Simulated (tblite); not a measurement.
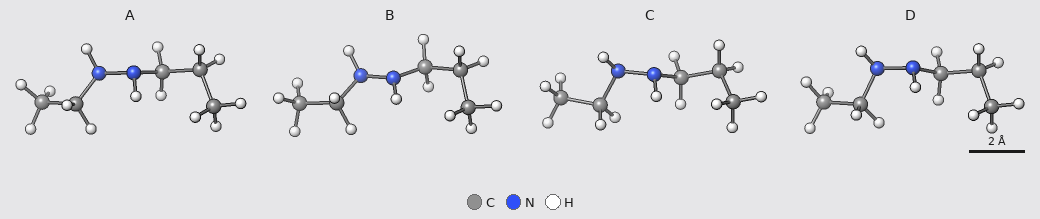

4 geometries from one relaxation of C5H14N2, in shuffled order. The picture is a ball-and-stick view, seen at a tilt.

Level of theory: GFN2-xTB geometry optimisation, gas phase (tblite 0.8.0). 

**Put them in the order of the run, from the start to the converged end.**

B, A, D, C. They are steps 0, 43, 80, 189, at +1.127 eV, +0.149 eV, +0.031 eV relative to the last. The largest move after the best rigid fit is that of an H atom, 1.38 Å. Largest moves by element: H 1.38 Å, N 0.57 Å, C 0.42 Å. Near-neighbour distances that change, for instance: C–H 1.142 → 1.088 Å, C–C 1.477 → 1.525 Å, N–N 1.365 → 1.412 Å, C–H 1.122 → 1.092 Å. Bond angles that change, for instance: N–N–H 119.4° → 107.4°, N–C–H 115.0° → 106.0°, N–N–C 107.4° → 115.4°. Groups turn about N–N by about 60°, C–C by about 55°. The energy falls by 1.127 eV in 189 geometry steps.
